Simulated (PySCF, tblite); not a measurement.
# C₂H₅NO: protonation, NMR shifts

Wanted: protonation, NMR shifts for C₂H₅NO (`CNC=O`).

Programs: tblite 0.8.0 and PySCF 2.14.0, with routines of our own; each step states its level. All values are computed. Atoms count from 0.

## (1) The system as given

9 atoms, charge 0, multiplicity 1; geometry from: start built from the parent or by distance geometry.

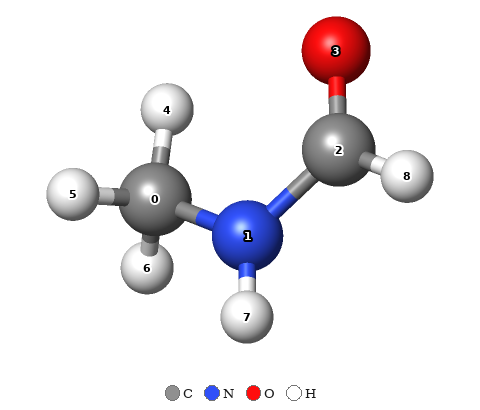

The starting geometry (carbon grey, nitrogen blue, oxygen red, hydrogen white).

## (2) Optimising the geometry with GFN2-xTB

What the job is given:

```
{"job": {"kind": "relax", "xc": "GFN2-xTB", "basis": "xTB"}, "charge": 0, "multiplicity": 1}
C     -1.084700     0.039300     0.049400
N      0.192700    -0.525200    -0.291000
C      1.362800     0.260300     0.050600
O      1.204400     1.417300     0.551300
H     -1.033400     1.064700     0.479200
H     -1.505900    -0.612900     0.859600
H     -1.708800    -0.000100    -0.861900
H      0.286300    -1.469900    -0.697900
H      2.313700    -0.161600    -0.189700
```

The run is started by

```console
$ OMP_NUM_THREADS=1 python redox_run.py task.json out
```

This one command runs all jobs of the session in turn.

Standard output:

```text
step      E/eV     max force
  0    -375.27910    4.850
  1    -375.61118    4.243
  2    -375.71601    1.627
  3    -375.76464    0.692
  4    -375.79139    0.360
  5    -375.80223    0.473
  6    -375.81443    0.364
  7    -375.82273    0.201
  8    -375.82654    0.167
  9    -375.82834    0.136
 10    -375.82971    0.122
 11    -375.83083    0.110
 12    -375.83163    0.098
 13    -375.83224    0.077
 14    -375.83284    0.083
 15    -375.83342    0.068
 16    -375.83383    0.054
 17    -375.83411    0.048
 18    -375.83437    0.045
 19    -375.83461    0.046
 20    -375.83475    0.031
 21    -375.83481    0.016
 22    -375.83483    0.014
 23    -375.83485    0.011
 24    -375.83486    0.009
```

Step by step:

```
step  energy from step 0 (eV)  largest force (eV/Å)
   0                   0.0000                4.8496
   1                  -0.3321                4.2430
   2                  -0.4369                1.6271
   3                  -0.4855                0.6917
   4                  -0.5123                0.3599
   5                  -0.5231                0.4730
   6                  -0.5353                0.3641
   7                  -0.5436                0.2010
   8                  -0.5474                0.1672
   9                  -0.5492                0.1357
  10                  -0.5506                0.1222
  11                  -0.5517                0.1096
  12                  -0.5525                0.0975
  13                  -0.5531                0.0772
  14                  -0.5537                0.0828
  15                  -0.5543                0.0684
  16                  -0.5547                0.0536
  17                  -0.5550                0.0485
  18                  -0.5553                0.0454
  19                  -0.5555                0.0463
  20                  -0.5556                0.0313
  21                  -0.5557                0.0160
  22                  -0.5557                0.0137
  23                  -0.5557                0.0110
  24                  -0.5558                0.0092
```

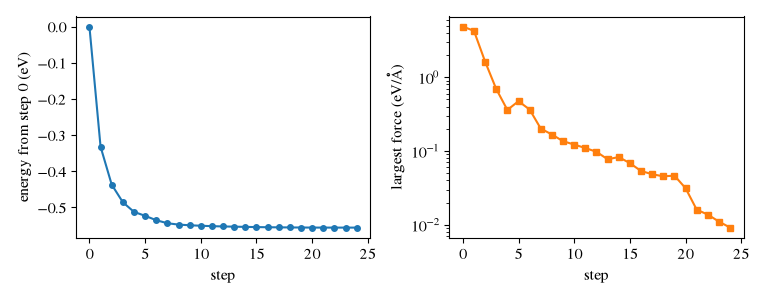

Energy and largest force along the relaxation.

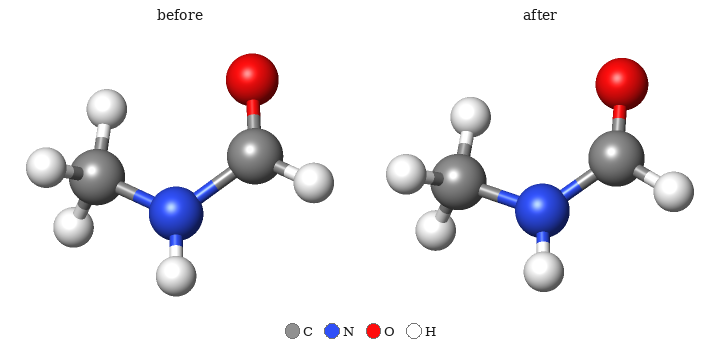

Before and after, at one scale.

Distances of close pairs at the start and the end, largest changes first:

```
 bond  before (Å)  after (Å)  change (Å)
N1–C2       1.450      1.345      -0.105
C2–O3       1.271      1.205      -0.066
C2–H8       1.068      1.107      +0.039
C0–H5       1.122      1.092      -0.030
N1–H7       1.033      1.007      -0.026
C0–H4       1.113      1.088      -0.025
C0–H6       1.105      1.091      -0.014
C0–N1       1.437      1.444      +0.006
```

The end geometry stands in the next job.

## (3) Vibrational analysis with GFN2-xTB

What the job is given:

```
{"job": {"kind": "ir", "xc": "GFN2-xTB", "basis": "xTB"}, "charge": 0, "multiplicity": 1}
C     -1.106401    -0.002304     0.058774
N      0.234474    -0.450019    -0.234541
C      1.319160     0.293576     0.047718
O      1.304827     1.389408     0.547906
H     -1.032241     1.016684     0.434115
H     -1.569458    -0.633839     0.819503
H     -1.722444    -0.015487    -0.841383
H      0.343753    -1.364031    -0.642529
H      2.255453    -0.222000    -0.239921
```

Standard output:

```text
mode    cm-1     km/mol
  1     123.0      0.11
  2     273.7     11.49
  3     290.8     64.63
  4     509.6     55.40
  5     720.5      6.90
  6     923.3      9.14
  7     994.5     30.31
  8    1108.2     27.61
  9    1114.1      3.67
 10    1206.7     23.26
 11    1379.4      4.20
 12    1393.3      3.21
 13    1421.6     98.00
 14    1461.7     13.26
 15    1481.5     14.14
 16    1775.0    575.00
 17    2763.9    162.71
 18    2974.0     32.96
 19    2993.1     36.04
 20    3039.9      2.47
 21    3465.8      5.56
ZPE 187.896  H(298)-E 203.287  G(298)-E 116.829 kJ/mol  S 289.98 J/(mol K)
```

The strongest bands and the atoms that carry them (share of the mass-weighted mode):

```
cm⁻¹  km/mol                      atoms
 291    64.6  N1 35 %, C2 21 %, H8 20 %
 510    55.4                    H7 83 %
 994    30.3  C0 36 %, C2 20 %, N1 16 %
1422    98.0  N1 36 %, H7 22 %, C2 15 %
1775   575.0           C2 63 %, O3 33 %
2764   162.7                    H8 94 %
2974    33.0           H5 74 %, H6 18 %
2993    36.0           H6 75 %, H5 20 %
```

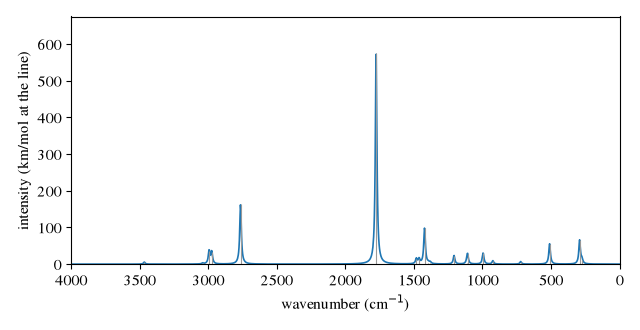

The infrared spectrum from these modes, unscaled. Lines are broadened to a width of 14 cm⁻¹ (Lorentzian).

## (4) Optimising the geometry at PBE0-D3(BJ)/def2-SVP

Settings changed since step 3:

```diff
@@ -1,2 +1,2 @@
-{"job": {"kind": "ir", "xc": "GFN2-xTB", "basis": "xTB"}, "charge": 0, "multiplicity": 1}
+{"job": {"xc": "PBE0", "basis": "def2-SVP", "d3": "d3bj", "grid": 1, "kind": "geom"}, "charge": 0, "multiplicity": 1}
 C     -1.106401    -0.002304     0.058774
```

Standard output:

```text
step   0  E = -208.81579406  max force = 0.013649
step   1  E = -208.81641014  max force = 0.002985
step   2  E = -208.81642840  max force = 0.000220
step   3  E = -208.81643060  max force = 0.000720
step   4  E = -208.81643135  max force = 0.000465
step   5  E = -208.81643154  max force = 0.000050
optimisation converged
```

It took 14 s on 1 thread of AMD EPYC 7R43, shared host.

Relaxation path:

```
step  energy from step 0 (eV)  largest force component (eV/Å)
   0                   0.0000                          0.7019
   1                  -0.0168                          0.1535
   2                  -0.0173                          0.0113
   3                  -0.0173                          0.0370
   4                  -0.0173                          0.0239
   5                  -0.0173                          0.0026
```

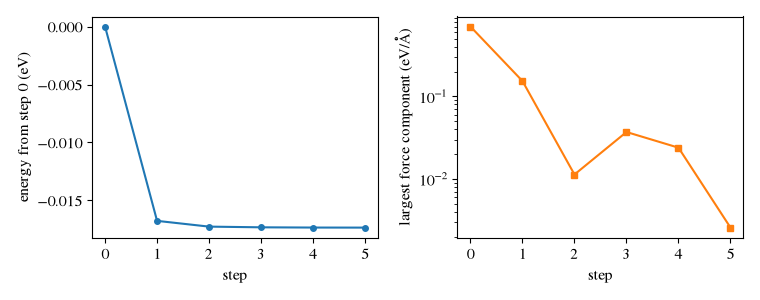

Energy and force, step by step.

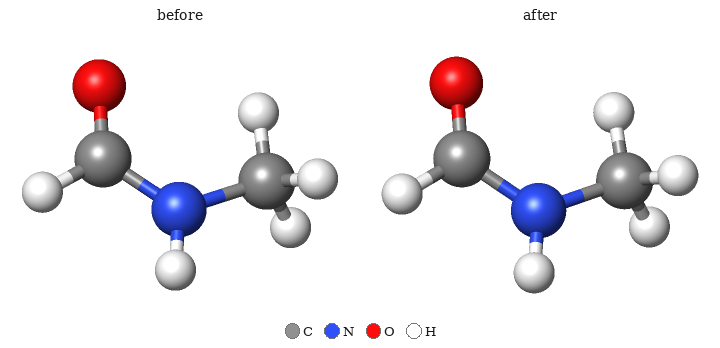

Before and after, at one scale.

Distances of close pairs at the start and the end, largest changes first:

```
 bond  before (Å)  after (Å)  change (Å)
C0–H6       1.091      1.102      +0.011
N1–C2       1.345      1.356      +0.011
C2–H8       1.107      1.117      +0.011
C0–H5       1.092      1.102      +0.010
C0–H4       1.088      1.098      +0.009
C0–N1       1.444      1.439      -0.005
N1–H7       1.007      1.011      +0.004
C2–O3       1.205      1.209      +0.004
```

The next job starts from the end point, and lists it.

```
                         at the end point                 value
  point group (found at 0.08 Å tolerance)                    Cs
rotational constants (GHz, main isotopes)  20.040, 6.178, 4.869
                        dipole moment (D)                  3.82
```

## (5) Harmonic vibrations (C₂H₅NO): PBE0-D3(BJ)/def2-SVP

What the job is given:

```
{"job": {"xc": "PBE0", "basis": "def2-SVP", "d3": "d3bj", "grid": 2, "kind": "hessian"}, "charge": 0, "multiplicity": 1}
C     -1.103890     0.004222     0.115529
N      0.215183    -0.468523    -0.211755
C      1.327308     0.287440    -0.037670
O      1.347821     1.415874     0.395640
H     -0.996943     1.023069     0.510098
H     -1.583388    -0.623571     0.883890
H     -1.758545     0.036414    -0.770485
H      0.331996    -1.401563    -0.583958
H      2.252361    -0.258114    -0.346313
```

Standard output:

```text
coarse grid: 7424 points
cycle   1  E = -208.6527034002  dE =  5.364e-01  |g| = 7.905e-01  |ddm| = 2.965e+00
cycle   2  E = -208.0665763186  dE =  5.861e-01  |g| = 1.844e+00  |ddm| = 2.968e+00
cycle   3  E = -208.7815402788  dE = -7.150e-01  |g| = 1.226e-01  |ddm| = 2.352e+00
cycle   4  E = -208.7833354286  dE = -1.795e-03  |g| = 9.218e-02  |ddm| = 1.710e-01
cycle   5  E = -208.7851327743  dE = -1.797e-03  |g| = 1.292e-02  |ddm| = 6.897e-02
cycle   6  E = -208.7851683114  dE = -3.554e-05  |g| = 4.543e-03  |ddm| = 1.327e-02
cycle   7  E = -208.7851728704  dE = -4.559e-06  |g| = 9.614e-04  |ddm| = 4.782e-03
final grid: 71480 points
cycle   8  E = -208.8164046397  dE =  2.130e-06  |g| = 1.149e-02  |ddm| = 1.675e-02
cycle   9  E = -208.8163233024  dE =  8.134e-05  |g| = 2.316e-02  |ddm| = 2.749e-02
cycle  10  E = -208.8164313164  dE = -1.080e-04  |g| = 1.517e-03  |ddm| = 1.959e-02
cycle  11  E = -208.8164318584  dE = -5.419e-07  |g| = 9.736e-05  |ddm| = 1.368e-03
cycle  12  E = -208.8164318603  dE = -1.995e-09  |g| = 5.836e-05  |ddm| = 1.548e-04
cycle  13  E = -208.8164318611  dE = -7.631e-10  |g| = 1.369e-05  |ddm| = 5.333e-05
cycle  14  E = -208.8164318611  dE = -3.212e-11  |g| = 5.763e-06  |ddm| = 1.605e-05
converged SCF energy = -208.8164318611

mode    cm-1
  1     110.3
  2     303.0
  3     306.0
  4     558.0
  5     782.0
  6     999.5
  7    1032.9
  8    1145.1
  9    1154.9
 10    1243.8
 11    1414.4
 12    1426.9
 13    1472.3
 14    1474.4
 15    1568.6
 16    1870.0
 17    2964.0
 18    3048.3
 19    3127.9
 20    3188.7
 21    3675.6
ZPE 196.585  H(298)-E 211.664  G(298)-E 125.649 kJ/mol  S 288.49 J/(mol K)
```

It took 84 s on 1 thread of AMD EPYC 7R43, shared host; peak memory 1.2 GiB.

Zero-point energy 196.59 kJ/mol (xTB gave 187.90).

## (6) Single point (C₂H₅NO): wB97X-D3(BJ)/def2-TZVP

Geometry: PBE0-D3(BJ)/def2-SVP.

Settings changed since step 5:

```diff
@@ -1,2 +1,2 @@
-{"job": {"xc": "PBE0", "basis": "def2-SVP", "d3": "d3bj", "grid": 2, "kind": "hessian"}, "charge": 0, "multiplicity": 1}
+{"job": {"kind": "sp", "xc": "wB97X", "basis": "def2-TZVP", "d3": "d3bj", "grid": 2}, "charge": 0, "multiplicity": 1}
 C     -1.103890     0.004222     0.115529
```

Standard output:

```text
coarse grid: 7424 points
cycle   1  E = -209.2174683496  dE =  6.584e-01  |g| = 8.415e-01  |ddm| = 2.098e+00
cycle   2  E = -209.0724408915  dE =  1.450e-01  |g| = 1.282e+00  |ddm| = 1.468e+00
cycle   3  E = -209.3627169084  dE = -2.903e-01  |g| = 5.895e-02  |ddm| = 9.431e-01
cycle   4  E = -209.3632985599  dE = -5.817e-04  |g| = 4.185e-02  |ddm| = 6.210e-02
cycle   5  E = -209.3636421313  dE = -3.436e-04  |g| = 6.810e-03  |ddm| = 2.742e-02
cycle   6  E = -209.3636662771  dE = -2.415e-05  |g| = 2.496e-03  |ddm| = 1.336e-02
cycle   7  E = -209.3636701456  dE = -3.869e-06  |g| = 9.330e-04  |ddm| = 6.691e-03
final grid: 71480 points
cycle   8  E = -209.3558714311  dE = -2.982e-05  |g| = 4.457e-03  |ddm| = 2.375e-02
cycle   9  E = -209.3558695274  dE =  1.904e-06  |g| = 5.757e-03  |ddm| = 4.709e-03
cycle  10  E = -209.3558749744  dE = -5.447e-06  |g| = 3.315e-04  |ddm| = 3.121e-03
cycle  11  E = -209.3558750135  dE = -3.913e-08  |g| = 1.832e-04  |ddm| = 4.261e-04
cycle  12  E = -209.3558750231  dE = -9.523e-09  |g| = 4.504e-05  |ddm| = 1.881e-04
converged SCF energy = -209.3558750231
```

Wall time 6.3 s (1 thread of AMD EPYC 7R43, shared host); peak memory 0.57 GiB.

## (7) Geometry optimisation with GFN2-xTB

This step treats C2H6NO+, `C/[NH+]=C\O`.

What the job is given:

```
{"job": {"kind": "relax", "xc": "GFN2-xTB", "basis": "xTB"}, "charge": 1, "multiplicity": 1}
C     -1.087600    -0.001900     0.110200
N      0.204500    -0.459900    -0.234800
C      1.344800     0.279800    -0.034500
O      1.345300     1.430500     0.375000
H     -1.000200     1.019200     0.521400
H     -1.594400    -0.625300     0.875100
H     -1.758100     0.042200    -0.781500
H      0.343400    -1.392500    -0.578900
H      2.261400    -0.265000    -0.347500
H      1.222000     0.823800    -0.940000
```

Standard output:

```text
step      E/eV     max force
  0    -373.74910    3.996
  1    -373.93401    2.233
  2    -374.04379    1.241
  3    -374.15025    1.597
  4    -374.24954    2.002
  5    -374.46225    2.535
  6    -374.73975    4.515
  7    -374.95505    5.847
  8    -375.28548    6.042
  9    -376.13211    5.133
 10    -376.43587    4.273
 11    -376.87941    1.622
 12    -377.03689    1.629
 13    -377.12677    0.712
 14    -377.15937    0.604
 15    -377.19375    0.611
 16    -377.24141    0.576
 17    -377.28594    0.724
 18    -377.36298    0.930
 19    -377.44449    0.941
 20    -377.55275    0.917
 21    -377.61619    1.462
 22    -377.63241    1.545
 23    -377.69442    0.667
 24    -377.71936    0.475
 25    -377.74115    0.395
 26    -377.76301    0.404
 27    -377.77527    0.371
 28    -377.78449    0.180
 29    -377.78835    0.131
 30    -377.79058    0.156
 31    -377.79364    0.155
 32    -377.79648    0.133
 33    -377.79850    0.090
 34    -377.79961    0.082
 35    -377.80051    0.101
 36    -377.80147    0.097
 37    -377.80233    0.089
 38    -377.80290    0.065
 39    -377.80328    0.059
 40    -377.80360    0.047
 41    -377.80385    0.033
 42    -377.80401    0.030
 43    -377.80413    0.036
 44    -377.80424    0.036
 45    -377.80433    0.027
 46    -377.80438    0.017
 47    -377.80441    0.017
 48    -377.80445    0.025
 49    -377.80452    0.035
 50    -377.80464    0.038
 51    -377.80477    0.027
 52    -377.80485    0.026
 53    -377.80489    0.022
 54    -377.80494    0.022
 55    -377.80500    0.024
 56    -377.80509    0.026
 57    -377.80520    0.035
 58    -377.80535    0.041
 59    -377.80558    0.059
 60    -377.80598    0.078
 61    -377.80655    0.079
 62    -377.80724    0.067
 63    -377.80780    0.062
 64    -377.80818    0.075
 65    -377.80866    0.087
 66    -377.80920    0.063
 67    -377.80566    0.306
 68    -377.80968    0.038
 69    -377.80986    0.029
 70    -377.81009    0.041
 71    -377.81016    0.032
 72    -377.81028    0.014
 73    -377.81034    0.012
 74    -377.81035    0.008
```

Along the way: (not every step is listed)

```
step  energy from step 0 (eV)  largest force (eV/Å)
   0                   0.0000                3.9961
   1                  -0.1849                2.2326
   2                  -0.2947                1.2412
   3                  -0.4012                1.5975
   4                  -0.5004                2.0022
   5                  -0.7131                2.5353
   6                  -0.9907                4.5155
   7                  -1.2060                5.8467
   8                  -1.5364                6.0416
  14                  -3.4103                0.6035
  20                  -3.8037                0.9172
  26                  -4.0139                0.4036
  32                  -4.0474                0.1334
  38                  -4.0538                0.0651
  44                  -4.0551                0.0357
  50                  -4.0555                0.0382
  56                  -4.0560                0.0258
  62                  -4.0581                0.0674
  68                  -4.0606                0.0380
  69                  -4.0608                0.0295
  70                  -4.0610                0.0406
  71                  -4.0611                0.0319
  72                  -4.0612                0.0141
  73                  -4.0612                0.0124
  74                  -4.0613                0.0081
```

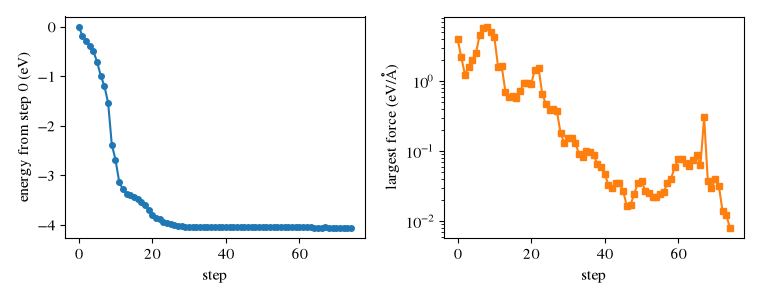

Energy and largest force along the relaxation.

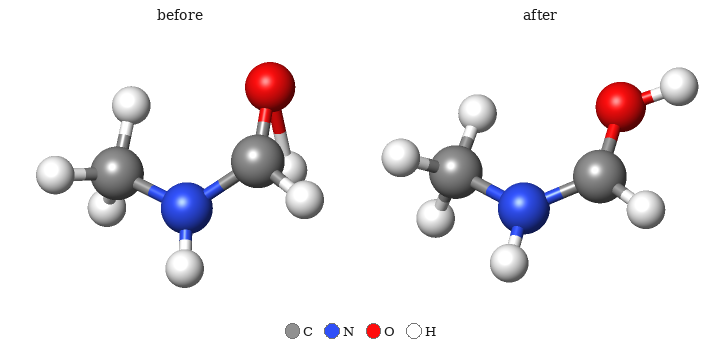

The geometry before (left) and after (right).

Close pairs (by a distance rule), those that changed most:

```
 bond  before (Å)  after (Å)  change (Å)
C2–H9       1.063      1.928      +0.864
O3–H9       1.453      0.971      -0.482
N1–C2       1.374      1.289      -0.085
C2–O3       1.221      1.291      +0.070
C0–N1       1.414      1.443      +0.029
C0–H6       1.117      1.090      -0.026
C2–H8       1.111      1.089      -0.022
C0–H5       1.109      1.090      -0.019
```

The end geometry stands in the next job.

## (8) Harmonic vibrations with GFN2-xTB

What the job is given:

```
{"job": {"kind": "ir", "xc": "GFN2-xTB", "basis": "xTB"}, "charge": 1, "multiplicity": 1}
C     -1.159668    -0.073082     0.126057
N      0.150895    -0.597524    -0.171130
C      1.218305     0.112208    -0.308066
O      1.179212     1.396431    -0.182237
H     -1.119912     1.008828     0.226089
H     -1.525583    -0.513209     1.053832
H     -1.850326    -0.341396    -0.673910
H      0.211892    -1.606975    -0.275376
H      2.153759    -0.398550    -0.532843
H      2.022407     1.864341    -0.297790
```

Standard output:

```text
mode    cm-1     km/mol
  1      95.1      0.01
  2     279.3      3.36
  3     387.1     75.44
  4     562.7    105.40
  5     669.2      9.13
  6     735.2    130.56
  7     912.5      2.74
  8     980.0     65.49
  9    1086.4      0.05
 10    1096.1     73.51
 11    1135.8     66.17
 12    1222.0    107.96
 13    1318.1     48.38
 14    1370.9    136.24
 15    1392.7     29.77
 16    1417.9     38.58
 17    1434.8      1.74
 18    1680.4    287.14
 19    2999.4      7.89
 20    3018.0      3.22
 21    3030.4      3.98
 22    3072.0      0.56
 23    3345.5    123.38
 24    3411.6    249.87
ZPE 219.235  H(298)-E 234.773  G(298)-E 147.992 kJ/mol  S 291.07 J/(mol K)
```

Which atoms move in the most intense modes:

```
cm⁻¹  km/mol                               atoms
 387    75.4  N1 26 %, C2 24 %, H8 18 %, O3 11 %
 563   105.4                             H9 82 %
 735   130.6                             H7 83 %
1222   108.0           H7 43 %, C2 14 %, O3 13 %
1371   136.2  C2 25 %, H7 17 %, N1 15 %, O3 12 %
1680   287.1                    C2 56 %, N1 37 %
3346   123.4                             H7 93 %
3412   249.9                             H9 94 %
```

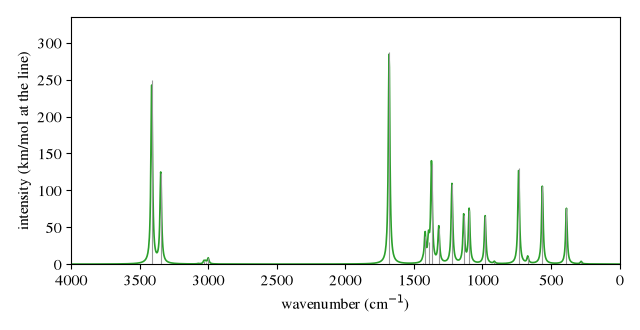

The infrared spectrum from these modes, unscaled. Lines are broadened to a width of 14 cm⁻¹ (Lorentzian).

[end of part 1 of 4]
